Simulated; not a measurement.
## Electronic structure of C7H8Cl2Pt (triplet) in real space

Input file:

```
crystal:
  periodic: [false, false, false]
  atoms:
    - {symbol: Pt, position_ang: [-1.641040, -1.294531, 0.006144]}
    - {symbol: C, position_ang: [1.027441, -0.906434, 0.667968]}
    - {symbol: C, position_ang: [1.016121, -0.898508, -0.695469]}
    - {symbol: C, position_ang: [0.593847, 0.507726, -1.133569]}
    - {symbol: C, position_ang: [1.258682, 1.348324, -0.002638]}
    - {symbol: C, position_ang: [0.612662, 0.494579, 1.129347]}
    - {symbol: C, position_ang: [-0.877660, 0.628499, 0.722203]}
    - {symbol: C, position_ang: [-0.889486, 0.636751, -0.700162]}
    - {symbol: H, position_ang: [1.224651, -1.760299, 1.329708]}
    - {symbol: H, position_ang: [1.202223, -1.744604, -1.370276]}
    - {symbol: H, position_ang: [0.803279, 0.779292, -2.182570]}
    - {symbol: H, position_ang: [2.366630, 1.298233, -0.012143]}
    - {symbol: H, position_ang: [0.928595, 2.407210, 0.006260]}
    - {symbol: H, position_ang: [0.839548, 0.753948, 2.177804]}
    - {symbol: H, position_ang: [-1.637906, 1.076069, 1.379376]}
    - {symbol: H, position_ang: [-1.660521, 1.091831, -1.339361]}
    - {symbol: Cl, position_ang: [-3.971012, -0.860741, 0.027644]}
    - {symbol: Cl, position_ang: [-1.196057, -3.557355, -0.010286]}
basis:
  gaussian: {orbitals: def2-TZVP, initial_orbitals: start.molden}
magnetization: {spin_polarized: true, initial_magnetization: 2}
hamiltonian: {xc: pbe0, dispersion: d4}
scf: {omitted_lower_state_checks: [starts]}
output: {orbitals: {seedname: orbitals}}
```

Launched as:

```sh
dft run in.yaml --threads 4 --pin off --events-out ev --progress --plain --max-ram 9574MiB
```

Geometry: PBE-D4/def2-SVP; core potentials replace the inner electrons of Pt.

Level of theory: UKS PBE0-D4/def2-TZVP.

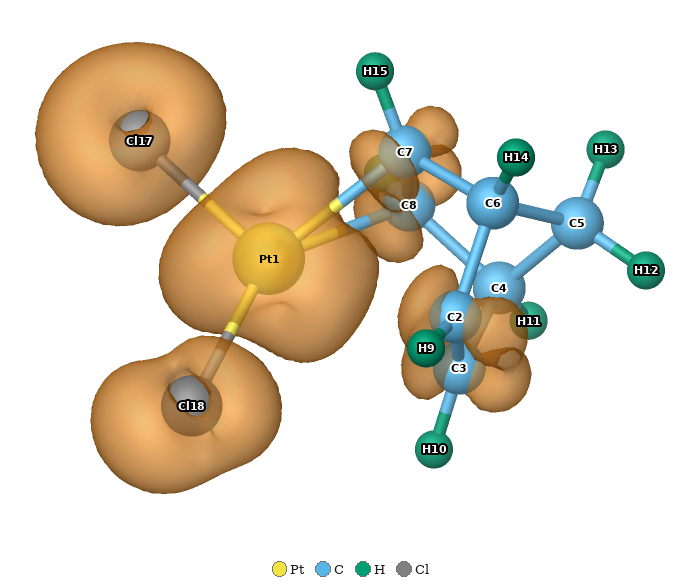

Figure 1. Isosurfaces of the spin density at +0.02 (orange) and −0.02 e/Å³ (purple), seen at a tilt.

Where is the unpaired spin?

The unpaired spin (2 electrons) lies mostly on Pt1 (about 1.1), Cl17 (about 0.4) and Cl18 (about 0.3), in electrons by Hirshfeld's partition.

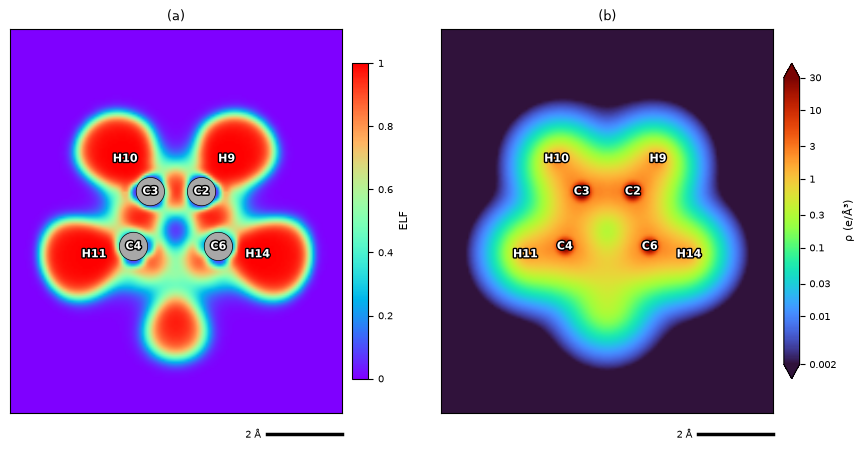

Figure 2. (a) ELF; (b) electron density on the plane of atoms C2, C3 and H10. Grey discs cover the atomic cores in the ELF map.

Read the bonding off the picture.

Atoms in the plane: C and H. C–C (1.36 Å): ρ is about 2.2 e/Å³ halfway; the ELF peaks at about 0.95 between the atoms: a covalent bond. C–H (1.10 Å): the density is about 2 e/Å³ at the midpoint; the ELF climbs to about 1 towards the hydrogen, as it does in any bond to H: a covalent bond by its length. C–C (1.53 Å): ρ at the midpoint is about 1.6 e/Å³; the ELF peaks at about 0.95 between the atoms; a covalent bond.

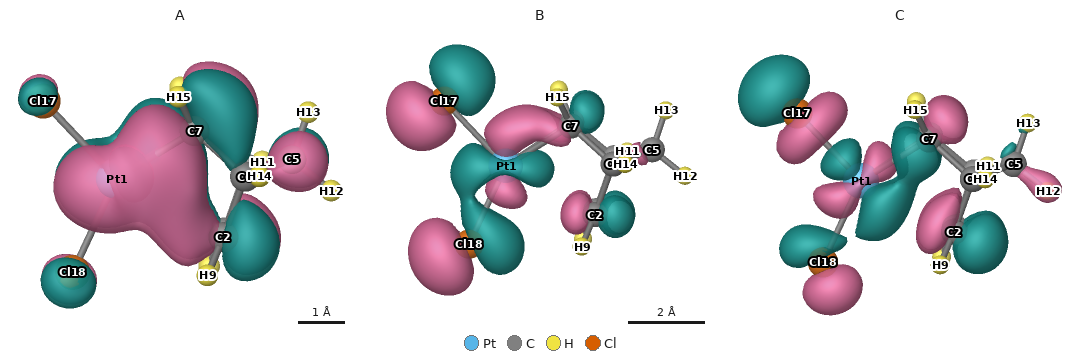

Figure 3. Three frontier orbitals at ±0.08 Å⁻³ᐟ² (teal and pink are the two phases), in no order.

Order the three orbitals by energy and name them. All are α orbitals.

B is the HOMO−1 (α) (−7.46 eV). Its weight (Hirshfeld) is mainly on Pt1 (about 30 %), Cl18 (about 30 %) and Cl17 (about 25 %). C is the HOMO (α) (−5.96 eV). By Hirshfeld shares it lies mainly on Pt1 (about 35 %), Cl17 (about 20 %), Cl18 (about 10 %), C2 (about 10 %) and C3 (about 10 %). A is the LUMO (α) (−2.00 eV). Its weight (Hirshfeld) is mainly on Pt1 (about 25 %), C8 (about 15 %), C7 (about 15 %), C2 (about 5 %) and C3 (about 5 %).

What is the gap between the highest occupied and lowest empty α orbitals?

3.96 eV between the orbital energies.

Run time: the PBE0-D4/def2-TZVP single point behind this (18 atoms in its input) took 43 s of wall time on 4 threads of Intel Xeon 6975P-C. The host was shared, and the program was a development build.
